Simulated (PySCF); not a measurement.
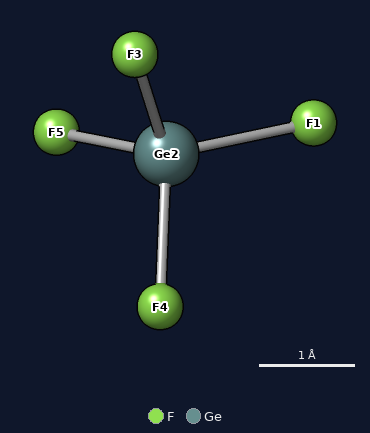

Fig. 1: The structure as given in the input (ball-and-stick view, seen at a tilt; atoms are numbered from 1 in the order of the input). Sticks mark near contacts. Bond lengths as drawn: F–Ge 1.70 Å.

NMR shielding calculation, with input and output: GeF$_{4}$

GeF$_{4}$, computed with PBE/pcJ-1 Ge:dyall-v2z GIAO NMR shielding, X2C with spin-orbit coupling, screened-nuclear two-electron part, Gaussian nuclei, gas phase (PySCF 2.14.0).

The geometry comes from this level: PBE0-D3(BJ)/def2-SVP. Figures and captions count atoms from 1; the log counts them from 0 in places.

Input
```
{"job": {"kind": "hnmr", "xc": "PBE", "basis": {"default": "pcJ-1", "Ge": "dyall-v2z"}, "rel": "so"}, "charge": 0, "multiplicity": 1}
F      1.509924     0.618622     0.728612
Ge     0.158792    -0.196251     0.101145
F      0.656534    -1.246586    -1.136641
F     -0.939767     0.935880    -0.527681
F     -0.592732    -1.090749     1.333575
```

The first line tells a small driver script what to run in PySCF; the rest is the geometry in Å.

Hardware: 1 CPU thread, shared host.

Launched with:
```bash
OMP_NUM_THREADS=1 python <driver script> task.json out
```

Output
```
spin-free SCF
coarse grid: 28616 points
cycle   1  E = -2497.8096212332  dE =  5.360e-01  |g| = 1.278e+00  |ddm| = 2.196e+00
cycle   2  E = -2496.9858011176  dE =  8.238e-01  |g| = 2.865e+00  |ddm| = 2.236e+00
cycle   3  E = -2498.0398155751  dE = -1.054e+00  |g| = 7.395e-02  |ddm| = 1.493e+00
cycle   4  E = -2498.0404060406  dE = -5.905e-04  |g| = 3.379e-02  |ddm| = 4.901e-02
cycle   5  E = -2498.0404699432  dE = -6.390e-05  |g| = 9.928e-03  |ddm| = 1.116e-02
cycle   6  E = -2498.0404774695  dE = -7.526e-06  |g| = 9.335e-04  |ddm| = 2.624e-03
final grid: 59456 points
cycle   7  E = -2498.0407500172  dE =  2.160e-07  |g| = 2.314e-03  |ddm| = 1.796e-03
cycle   8  E = -2498.0407471414  dE =  2.876e-06  |g| = 4.970e-03  |ddm| = 3.526e-03
cycle   9  E = -2498.0407506829  dE = -3.542e-06  |g| = 2.741e-04  |ddm| = 2.480e-03
cycle  10  E = -2498.0407506788  dE =  4.154e-09  |g| = 3.468e-04  |ddm| = 3.400e-04
cycle  11  E = -2498.0407506947  dE = -1.596e-08  |g| = 3.017e-05  |ddm| = 1.674e-04
cycle  12  E = -2498.0407506949  dE = -1.355e-10  |g| = 4.244e-06  |ddm| = 2.547e-05
converged SCF energy = -2498.0407506949
two-component SCF
cycle   1  E = -2498.0034175517  dE = -2.498e+03  |FDS-SDF| = 1.505e+01
cycle   2  E = -2498.0838259742  dE = -8.041e-02  |FDS-SDF| = 4.770e-03
cycle   3  E = -2498.0838259522  dE =  2.200e-08  |FDS-SDF| = 1.750e-03
cycle   4  E = -2498.0838258989  dE =  5.331e-08  |FDS-SDF| = 1.658e-03
cycle   5  E = -2498.0838260694  dE = -1.705e-07  |FDS-SDF| = 1.955e-04
cycle   6  E = -2498.0838260745  dE = -5.162e-09  |FDS-SDF| = 4.657e-05
converged, E = -2498.0838260745

Field gradients (au) and densities at the nuclei (bohr^-3)
atom        Vxx        Vyy        Vzz        centre      nuclear mean
  0 F     -0.9554    -0.9571     1.9125        450.374        450.355
  1 Ge     0.0008     0.0038    -0.0046      29276.679      29247.211
  2 F     -0.9550    -0.9564     1.9114        450.373        450.354
  3 F     -0.9553    -0.9565     1.9118        450.373        450.354
  4 F     -0.9562    -0.9573     1.9135        450.374        450.355
without picture change
  1 Ge                          -0.0048                     45063.953

Core orbital energies (eV)
atom   shell        mean    spread
  1 Ge 1s       -10952.030   0.000
  1 Ge 2s        -1373.018   0.000
  1 Ge 3s         -171.292   0.000
  1 Ge 2p1/2     -1221.331   0.000
  1 Ge 2p3/2     -1189.826   0.000
  1 Ge 3p1/2      -121.361   0.000
  1 Ge 3p3/2      -117.121   0.000
  1 Ge 3d3/2       -32.763   0.000
  1 Ge 3d5/2       -32.189   0.135

Shielding tensors (ppm)
atom      isotropic    diamagn.    paramagn.     s11        s22        s33       span
  0 F       300.76      468.13     -167.37     238.80     238.93     424.55     185.75
  1 Ge     1626.12     2650.92    -1024.80    1625.60    1625.94    1626.82       1.23
  2 F       300.77      468.12     -167.34     238.90     238.95     424.47     185.57
  3 F       300.69      468.43     -167.74     238.74     238.82     424.50     185.76
  4 F       300.71      468.09     -167.38     238.71     238.83     424.61     185.90
```

Key numbers

```tsv
quantity	value
outcome	converged
total energy	−2498.083826 hartree
HOMO	−10.41 eV
LUMO	−3.27 eV
dipole moment	0.02 D
isotropic shielding, F	300.7 to 300.8 ppm
isotropic shielding, Ge	1626.1 ppm
wall time	19 s
peak memory	0.84 GiB
```

Hardware: one thread of Arm Neoverse V2. The machine was shared with other jobs.
